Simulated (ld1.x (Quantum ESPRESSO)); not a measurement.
**Zirconium: generating and testing a TM potential**

Aim: build the potential from the settings below, then test how well it stands in for the atom: other configurations, scattering, ghost states and the plane-wave cutoff that it needs.

The numbers are computed with ld1.x (Quantum ESPRESSO) 7.5 (PBE, scalar-relativistic, spin-unpolarised reference atom).

### Step 1. The atom and the settings

Typed settings, in words:

```
element                 : zirconium (Zr, Z = 40)
type                    : norm-conserving Troullier–Martins (Kleinman–Bylander form)
frozen core             : [Kr]
valence charge          : 4
reference configuration : 4d2 5s2 5p0
partial waves           : 5s (bound): rc 2.75 bohr; 5p (bound, empty): rc 3.80 bohr; 4d (bound): rc 1.65 bohr; 4f channel at 0.1 Ry: rc 3.35 bohr
local potential         : all-electron potential smoothed inside 1.40 bohr (lloc = -1)
core correction         : a·sin(br)/r model core inside 1.00 bohr
```

The nodes and maxima of the atom's own shells, from an earlier all-electron run, set the scale for the radii.

All-electron outer shells of the reference configuration (PBE, scalar-relativistic, ld1.x):

```csv
shell,level (eV),outermost node (bohr),outermost maximum (bohr)
4s,-54.50,0.55,1.08
4p,-32.46,0.56,1.17
5s,-4.44,1.47,3.15
4d,-3.60,0.58,1.59
5p,-1.47,1.70,4.15
```

### Step 2. Generation

Contents of Zr.in:

```
 &input
   title='Zr', zed=40., rel=1, dft='PBE', iswitch=3,
   config='[Kr] 4d2 4f-2 5s2 5p0',
   nld=4, rlderiv=4.10, eminld=-2.0, emaxld=5.0, deld=0.02
 /
 &inputp
   pseudotype=2, tm=.true., lloc=-1, rcloc=1.40,
   nlcc=.true., rcore=1.00,
   file_pseudopw='Zr.UPF', file_wfcaegen='ae.wfc', file_wfcncgen='nc.wfc', file_beta='beta', file_chi='chi'
 /
4
5S  1  0   2.00   0.00  2.75  2.75  0.0
5P  2  1   0.00   0.00  3.80  3.80  0.0
4D  3  2   2.00   0.00  1.65  1.65  0.0
4F  4  3  -2.00   0.10  3.35  3.35  0.0
 &test
   configts(1)='4d2 5s2 5p0'
 /
```

On the command line:

```
ld1.x < Zr.in > Zr.out
```

What the program wrote to Zr.out (without the banner and most projector matrices):

```text
     Program LD1 v.7.5
     --------------------------- All-electron run ----------------------------

     Zr
     scalar relativistic calculation

     atomic number is 40.00
     dft =PBE   lsd =0 sic =0 latt =0  beta=0.20 tr2=1.0E-14
     Exchange-correlation= PBE
                           (   1   4   3   4   0   0   0)
     mesh =1225 r(mesh) = 100.59681 a.u. xmin = -7.00 dx = 0.01250
     1 Ry =  13.60569312 eV, c = 137.03599908

     n l     nl                  e(Ry)          e(Ha)          e(eV)
     1 0     1S 1( 2.00)     -1310.1237      -655.0619    -17825.1411
     2 0     2S 1( 2.00)      -181.5303       -90.7651     -2469.8452
     2 1     2P 1( 6.00)      -161.8775       -80.9388     -2202.4559
     3 0     3S 1( 2.00)       -29.7501       -14.8750      -404.7707
     3 1     3P 1( 6.00)       -23.3474       -11.6737      -317.6579
     4 0     4S 1( 2.00)        -4.0060        -2.0030       -54.5045
     4 1     4P 1( 6.00)        -2.3859        -1.1929       -32.4614
     3 2     3D 1(10.00)       -12.8408        -6.4204      -174.7080
     4 2     4D 1( 2.00)        -0.2645        -0.1323        -3.5989
     5 0     5S 1( 2.00)        -0.3263        -0.1631        -4.4392
     5 1     5P 1( 0.00)        -0.1080        -0.0540        -1.4693

     final scf error:  3.8E-15 reached in  25 iterations

     Etot =   -7197.066779 Ry,   -3598.533389 Ha,  -97921.081979 eV

     Ekin =    7400.180090 Ry,    3700.090045 Ha,  100684.579354 eV
     Encl =  -17329.433663 Ry,   -8664.716831 Ha, -235778.956414 eV
     Eh   =    2959.970718 Ry,    1479.985359 Ha,   40272.453242 eV
     Exc  =    -227.783923 Ry,    -113.891962 Ha,   -3099.158161 eV

     normalization and overlap integrals

     s(1S/1S) =  1.000000  <r> =   0.0371  <r2> =    0.0019  r(max) =   0.0241
     s(2S/2S) =  1.000000  <r> =   0.1626  <r2> =    0.0312  r(max) =   0.1368
     s(2P/2P) =  1.000000  <r> =   0.1417  <r2> =    0.0245  r(max) =   0.1093
     s(3S/3S) =  1.000000  <r> =   0.4585  <r2> =    0.2410  r(max) =   0.4060
     s(3P/3P) =  1.000000  <r> =   0.4621  <r2> =    0.2489  r(max) =   0.4010
     s(4S/4S) =  1.000000  <r> =   1.2129  <r2> =    1.6687  r(max) =   1.0764
     s(4P/4P) =  1.000000  <r> =   1.3687  <r2> =    2.1516  r(max) =   1.1748
     s(3D/3D) =  1.000000  <r> =   0.4525  <r2> =    0.2477  r(max) =   0.3495
     s(4D/4D) =  1.000000  <r> =   2.2977  <r2> =    6.6283  r(max) =   1.5859
     s(5S/5S) =  1.000000  <r> =   3.7281  <r2> =   15.8828  r(max) =   3.1538
     s(5P/5P) =  1.000000  <r> =   5.1644  <r2> =   31.0604  r(max) =   4.1521

     ------------------------ End of All-electron run ------------------------

     --------------------- Generating NC pseudopotential ---------------------

      Generating local potential from pseudized AE potential:
      Matching radius rcloc =   1.4000

      Local pseudo, rcloc= 1.400 Estimated cut-off energy=    12.62 Ry

      Computing core charge for nlcc:

       r > 1.01 : true rho core
       r < 1.01 : rho core = a sin(br)/r    a=  10.01  b=   2.07

      Integrated core pseudo-charge :  10.71

      Wfc   5S  rcut= 2.749  Using Troullier-Martins method

      Wfc   5P  rcut= 3.804  Using Troullier-Martins method

      Wfc   4D  rcut= 1.667  Using Troullier-Martins method

      Wfc   4F  rcut= 3.357  Using Troullier-Martins method

     ------------------- End of pseudopotential generation -------------------

     [... the all-electron block is printed once more ...]


     Computing logarithmic derivative in   4.07508
     Computing logarithmic derivative in   4.07508
     Computing the partial wave expansion
     R is outside the sphere for l=    0 j= 0.00
     R is outside the sphere for l=    1 j= 0.00
     R is outside the sphere for l=    2 j= 0.00
     R is outside the sphere for l=    3 j= 0.00

     ---------------------- Testing the pseudopotential ----------------------

     Zr
     scalar relativistic calculation

     atomic number is 40.00   valence charge is  4.00
     dft =PBE   lsd =0 sic =0 latt =0  beta=0.20 tr2=1.0E-14
     mesh =1225 r(mesh) = 100.59681 xmin = -7.00 dx = 0.01250

     n l     nl             e AE (Ry)        e PS (Ry)    De AE-PS (Ry)
     3 2     4D   1( 2.00)       -0.26451       -0.26451       -0.00001
     1 0     5S   1( 2.00)       -0.32628       -0.32628        0.00000
     2 1     5P   1( 0.00)       -0.10799       -0.10799       -0.00000

     eps = 3.1E-17  iter =  4

     Etot =   -7197.066779 Ry,   -3598.533389 Ha,  -97921.081979 eV
     Etotps =   -19.685903 Ry,      -9.842951 Ha,    -267.840353 eV

     Ekin =       5.780514 Ry,       2.890257 Ha,      78.647894 eV
     Encl =     -14.889623 Ry,      -7.444812 Ha,    -202.583647 eV
     Ehrt =       4.819415 Ry,       2.409707 Ha,      65.571478 eV
     Ecxc =     -16.554064 Ry,      -8.277032 Ha,    -225.229516 eV
     (Ecc =     -13.949068 Ry,      -6.974534 Ha,    -189.786744 eV)
     Epseu=       1.157856 Ry,       0.578928 Ha,      15.753438 eV

     ---------------------- End of pseudopotential test ----------------------
```

Wall time 1.4 s (1 thread of Neoverse-V2, shared host). (Generation and the later configuration tests together.)

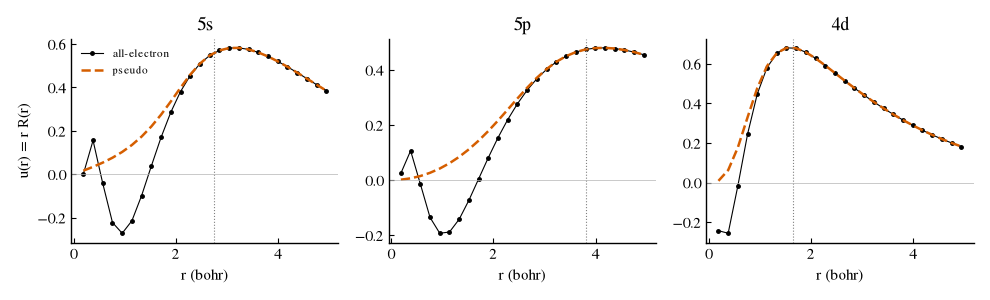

Bound waves of the atom and their pseudo partners (5s, 5p, 4d), with the matching radii dotted. The curves join 26 sampled radii, too few to resolve the innermost nodes.

(Continued in part 2 of 2.)
